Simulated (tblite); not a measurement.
Saddle-point search, with input and output: C4H5BrN2S

- system: C4H5BrN2S
- method: GFN2-xTB saddle search (eigenvector following) and harmonic vibrations, gas phase (tblite 0.8.0)

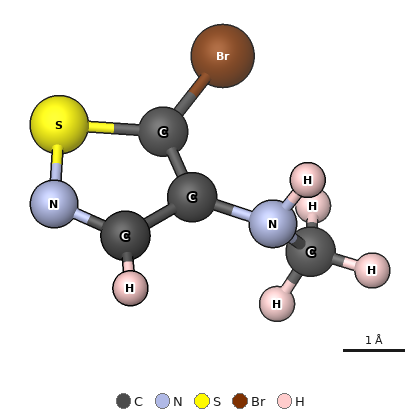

**Figure 1.** The starting structure (ball-and-stick view, seen at a tilt). Bond lengths as drawn: Br–C 1.88 Å, C–C 1.38 to 1.41 Å, C–H 1.08 to 1.10 Å, C–N 1.30 to 1.46 Å, C–S 1.72 Å, H–N 1.02 Å and N–S 1.63 Å.

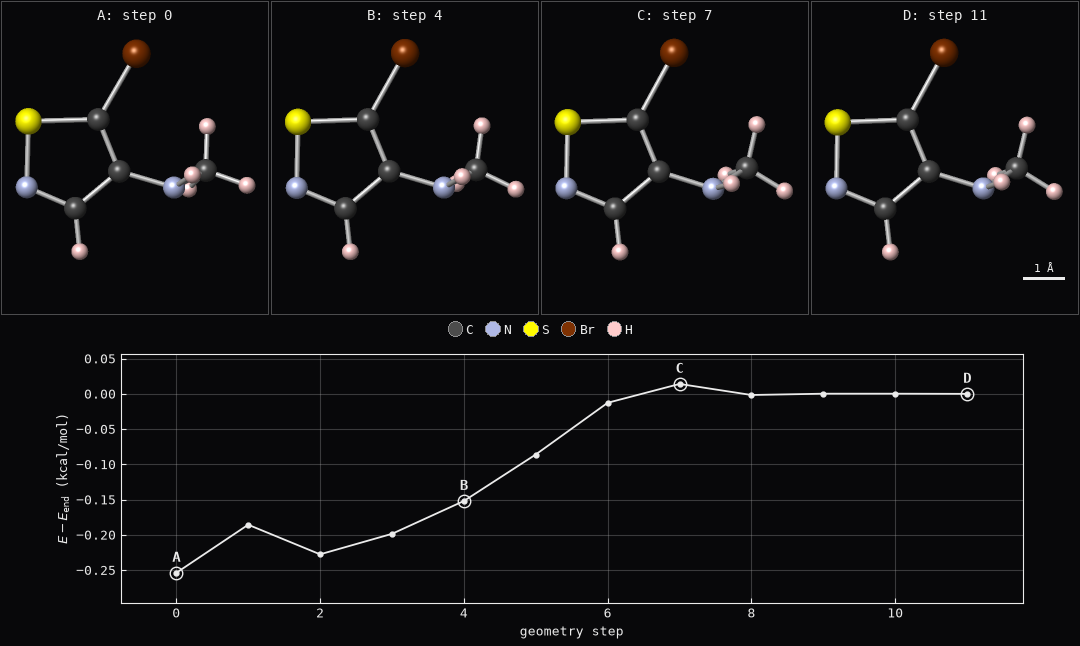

**Figure 2.** Frames of the saddle-point search (ball-and-stick view, seen at a tilt) above the curves, on which the letters mark them (steps are counted from 0).

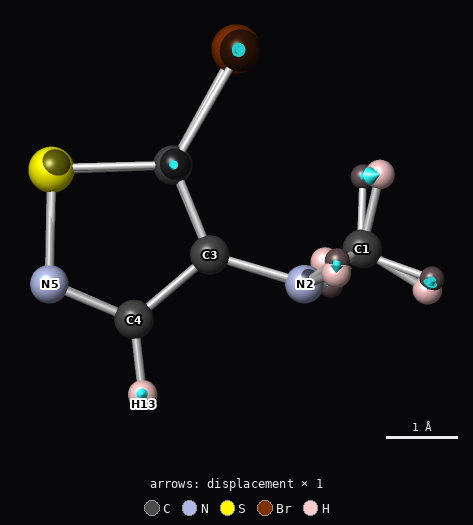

**Figure 3.** Start (faint) and end (solid) with the displacements as teal arrows, at true length (ball-and-stick view, seen at a tilt). The two geometries are laid on each other by the best rigid fit. Over 11 geometry steps the energy rises by 0.25 kcal/mol. Largest force component: 0.044 eV/Å at the start, under 0.0001 eV/Å at the end. The largest moves after the best rigid fit, 0.34 Å, are those of H9 and H11. Largest moves by element: H 0.34 Å, Br 0.20 Å, C 0.09 Å, S 0.07 Å, N 0.06 Å. (Atoms are counted from 1 in the order of the input.)

The input and output of the run follow.

Input file:
```
{"job": {"xc": "GFN2-xTB", "basis": "xTB", "kind": "saddle"}, "charge": 0, "multiplicity": 1}
C     -1.868402    -0.144791     0.095693
N     -0.754926    -0.063115    -0.841344
C      0.521850    -0.040521    -0.250201
C      1.488352    -1.058012    -0.429663
N      2.630342    -0.898013     0.179160
S      2.669099     0.486917     1.034279
C      1.066588     0.924812     0.574990
Br     0.282374     2.533432     1.144902
H     -1.789610    -1.077351     0.653179
H     -2.791555    -0.154863    -0.479439
H     -1.912568     0.685813     0.809614
H     -0.879138     0.737946    -1.454305
H      1.337594    -1.932255    -1.036865
```

The first line tells a small driver script what to run in tblite; the rest is the geometry in Å.

Run as:
```bash
OMP_NUM_THREADS=1 python <driver script> task.json out
```

The program's output:
```
step      E/eV     max force
  0    -660.11186   0.0506
  1    -660.10890   0.1285
  2    -660.11072   0.0498
  3    -660.10946   0.0652
  4    -660.10744   0.1052
  5    -660.10458   0.0873
  6    -660.10140   0.0754
  7    -660.10024   0.1647
  8    -660.10092   0.0265
  9    -660.10084   0.0184
 10    -660.10084   0.0042
 11    -660.10085   0.0000
lowest wavenumbers (cm-1): -132.7 119.6 138.1 178.2 210.4 255.7
```

Trajectory as extended XYZ (Å, eV, eV/Å), 8 of the 12 frames kept, from step=0 to step=11:
```
13
Properties=species:S:1:pos:R:3:forces:R:3 step=0 energy=-660.11186
C    -1.8684   -0.1448    0.0957    0.0020  -0.0150  -0.0030
N    -0.7549   -0.0631   -0.8413   -0.0100   0.0280  -0.0160
C     0.5218   -0.0405   -0.2502    0.0260   0.0120   0.0180
C     1.4884   -1.0580   -0.4297   -0.0350  -0.0070   0.0010
N     2.6303   -0.8980    0.1792    0.0110  -0.0070   0.0120
S     2.6691    0.4869    1.0343    0.0010  -0.0030  -0.0010
C     1.0666    0.9248    0.5750   -0.0050  -0.0070  -0.0120
Br    0.2824    2.5334    1.1449    0.0280   0.0280  -0.0190
H    -1.7896   -1.0774    0.6532    0.0240  -0.0210  -0.0120
H    -2.7916   -0.1549   -0.4794   -0.0050  -0.0350  -0.0040
H    -1.9126    0.6858    0.8096   -0.0190  -0.0100  -0.0020
H    -0.8791    0.7379   -1.4543   -0.0010   0.0440   0.0250
H     1.3376   -1.9323   -1.0369   -0.0180  -0.0060   0.0130
13
Properties=species:S:1:pos:R:3:forces:R:3 step=2 energy=-660.11072
C    -1.8713   -0.1399    0.0956    0.0170  -0.0090  -0.0140
N    -0.7550   -0.0663   -0.8385   -0.0020   0.0210  -0.0110
C     0.5219   -0.0406   -0.2473    0.0100   0.0080   0.0060
C     1.4898   -1.0554   -0.4355   -0.0200  -0.0060   0.0040
N     2.6332   -0.8978    0.1716   -0.0010  -0.0090   0.0090
S     2.6707    0.4809    1.0365    0.0020  -0.0020  -0.0010
C     1.0666    0.9199    0.5830    0.0020   0.0020  -0.0080
Br    0.2886    2.5274    1.1648    0.0170   0.0200  -0.0180
H    -1.7800   -1.0547    0.6783    0.0280  -0.0410   0.0040
H    -2.7910   -0.1826   -0.4826   -0.0220  -0.0300  -0.0220
H    -1.9341    0.7089    0.7851   -0.0140   0.0100   0.0160
H    -0.8780    0.7259   -1.4628   -0.0020   0.0440   0.0230
H     1.3385   -1.9257   -1.0481   -0.0170  -0.0070   0.0120
13
Properties=species:S:1:pos:R:3:forces:R:3 step=3 energy=-660.10946
C    -1.8731   -0.1330    0.0957   -0.0240  -0.0150   0.0150
N    -0.7551   -0.0681   -0.8366   -0.0030   0.0240  -0.0030
C     0.5221   -0.0403   -0.2462    0.0050   0.0070   0.0010
C     1.4910   -1.0527   -0.4440   -0.0130  -0.0030   0.0060
N     2.6347   -0.9000    0.1637   -0.0060  -0.0070   0.0090
S     2.6711    0.4708    1.0415    0.0010  -0.0050  -0.0030
C     1.0665    0.9134    0.5922    0.0030   0.0030  -0.0080
Br    0.2925    2.5172    1.1895    0.0120   0.0120  -0.0180
H    -1.7593   -1.0233    0.7158    0.0090   0.0320  -0.0380
H    -2.7894   -0.2247   -0.4869    0.0410  -0.0180   0.0310
H    -1.9626    0.7432    0.7512   -0.0100  -0.0580  -0.0280
H    -0.8773    0.7154   -1.4720   -0.0010   0.0330   0.0240
H     1.3389   -1.9178   -1.0639   -0.0140  -0.0040   0.0130
13
Properties=species:S:1:pos:R:3:forces:R:3 step=5 energy=-660.10458
C    -1.8756   -0.1138    0.0981   -0.0220  -0.0130   0.0260
N    -0.7553   -0.0784   -0.8325   -0.0070   0.0430  -0.0040
C     0.5230   -0.0414   -0.2462    0.0000   0.0050  -0.0040
C     1.4971   -1.0452   -0.4645   -0.0070   0.0020   0.0060
N     2.6395   -0.9014    0.1475   -0.0060   0.0020   0.0090
S     2.6682    0.4504    1.0550    0.0020  -0.0090  -0.0070
C     1.0627    0.8975    0.6118   -0.0010  -0.0010  -0.0090
Br    0.2895    2.4882    1.2448    0.0070   0.0010  -0.0150
H    -1.7272   -0.9460    0.7893   -0.0050   0.0570  -0.0610
H    -2.7818   -0.2957   -0.4802    0.0410   0.0000   0.0400
H    -2.0109    0.8080    0.6800    0.0030  -0.0780  -0.0390
H    -0.8760    0.6768   -1.5026    0.0030  -0.0090   0.0460
H     1.3466   -1.8989   -1.1005   -0.0080   0.0000   0.0110
13
Properties=species:S:1:pos:R:3:forces:R:3 step=6 energy=-660.10140
C    -1.8793   -0.0956    0.1010   -0.0170  -0.0080   0.0220
N    -0.7557   -0.0936   -0.8253   -0.0080   0.0400  -0.0050
C     0.5236   -0.0460   -0.2443    0.0000   0.0020  -0.0040
C     1.5062   -1.0381   -0.4811   -0.0050   0.0040   0.0040
N     2.6482   -0.8962    0.1316   -0.0050   0.0040   0.0060
S     2.6669    0.4396    1.0627    0.0010  -0.0070  -0.0050
C     1.0577    0.8831    0.6277   -0.0010  -0.0020  -0.0060
Br    0.2798    2.4596    1.2895    0.0050  -0.0020  -0.0090
H    -1.7188   -0.8849    0.8377   -0.0090   0.0500  -0.0530
H    -2.7785   -0.3284   -0.4700    0.0350   0.0070   0.0350
H    -2.0366    0.8540    0.6292    0.0060  -0.0680  -0.0320
H    -0.8732    0.6300   -1.5296    0.0030  -0.0230   0.0410
H     1.3596   -1.8835   -1.1290   -0.0040   0.0020   0.0060
13
Properties=species:S:1:pos:R:3:forces:R:3 step=8 energy=-660.10092
C    -1.8809   -0.0863    0.1020   -0.0060  -0.0030   0.0080
N    -0.7558   -0.1006   -0.8210   -0.0030   0.0160  -0.0030
C     0.5240   -0.0479   -0.2434    0.0000   0.0010  -0.0010
C     1.5105   -1.0340   -0.4894   -0.0020   0.0010   0.0010
N     2.6523   -0.8935    0.1236   -0.0020   0.0010   0.0020
S     2.6664    0.4338    1.0668    0.0000  -0.0030  -0.0020
C     1.0555    0.8759    0.6357   -0.0010  -0.0010  -0.0020
Br    0.2748    2.4446    1.3120    0.0020  -0.0010  -0.0030
H    -1.7149   -0.8519    0.8600   -0.0030   0.0170  -0.0190
H    -2.7762   -0.3443   -0.4627    0.0130   0.0030   0.0120
H    -2.0492    0.8748    0.6022    0.0020  -0.0240  -0.0110
H    -0.8721    0.6046   -1.5425    0.0010  -0.0090   0.0160
H     1.3656   -1.8751   -1.1433   -0.0020   0.0010   0.0020
13
Properties=species:S:1:pos:R:3:forces:R:3 step=9 energy=-660.10084
C    -1.8823   -0.0792    0.1031   -0.0020   0.0000   0.0050
N    -0.7559   -0.1068   -0.8176   -0.0030   0.0130  -0.0040
C     0.5242   -0.0497   -0.2426    0.0000   0.0000  -0.0010
C     1.5142   -1.0309   -0.4956   -0.0010   0.0020   0.0000
N     2.6557   -0.8907    0.1177   -0.0010   0.0020   0.0010
S     2.6659    0.4303    1.0696    0.0000  -0.0020  -0.0010
C     1.0534    0.8705    0.6416   -0.0010  -0.0010  -0.0010
Br    0.2707    2.4336    1.3285    0.0010  -0.0020   0.0000
H    -1.7140   -0.8295    0.8754   -0.0020   0.0120  -0.0110
H    -2.7753   -0.3525   -0.4578    0.0060   0.0020   0.0070
H    -2.0563    0.8899    0.5844    0.0020  -0.0140  -0.0080
H    -0.8712    0.5838   -1.5530    0.0010  -0.0130   0.0130
H     1.3708   -1.8688   -1.1537    0.0000   0.0010   0.0000
13
Properties=species:S:1:pos:R:3:forces:R:3 step=11 energy=-660.10085
C    -1.8817   -0.0809    0.1025    0.0000   0.0000   0.0000
N    -0.7557   -0.1037   -0.8186    0.0000   0.0000   0.0000
C     0.5242   -0.0487   -0.2431    0.0000   0.0000   0.0000
C     1.5127   -1.0316   -0.4944    0.0000   0.0000   0.0000
N     2.6542   -0.8924    0.1193    0.0000   0.0000   0.0000
S     2.6660    0.4296    1.0695    0.0000   0.0000   0.0000
C     1.0543    0.8716    0.6405    0.0000   0.0000   0.0000
Br    0.2721    2.4357    1.3252    0.0000   0.0000   0.0000
H    -1.7109   -0.8311    0.8737    0.0000   0.0000   0.0000
H    -2.7742   -0.3561   -0.4578    0.0000   0.0000   0.0000
H    -2.0581    0.8869    0.5847    0.0000   0.0000   0.0000
H    -0.8715    0.5908   -1.5496    0.0000   0.0000   0.0000
H     1.3685   -1.8699   -1.1519    0.0000   0.0000   0.0000
```

Summary:

| quantity | value |
| --- | --- |
| outcome | converged |
| total energy | −660.1008 eV |
| point group | C1 |
| hardware | 1 CPU thread, shared host |
| wall time | 6.5 s |
| peak memory | 0.19 GiB |

Hardware: one thread of Arm Neoverse N1. The machine was shared with other jobs.
